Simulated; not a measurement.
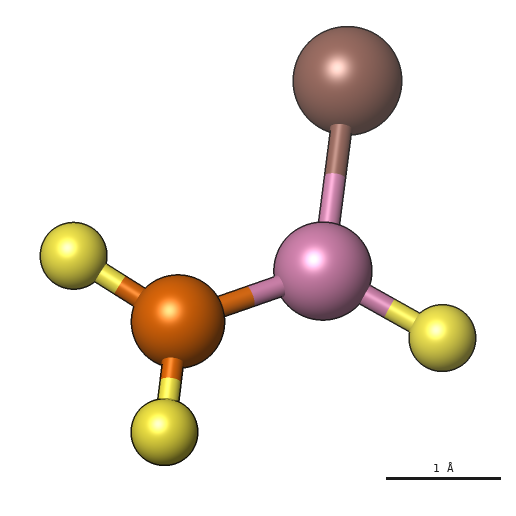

Simulated data, not a measurement (program: the program).

Colours: carbon orange, boron pink, chlorine brown, hydrogen yellow.

Charge −1, singlet.

Description:

Formula CH3BCl(-). This geometry has Cs symmetry. All atoms lie on one plane. Coordination: 1 C trigonal planar; 1 B trigonal planar.

Run time: the PBE0-D4/def2-TZVPD run behind this (6 atoms in its input) took 8.5 s of wall time on 2 threads of AMD EPYC 9R45. The host was shared, and the program was a development build.
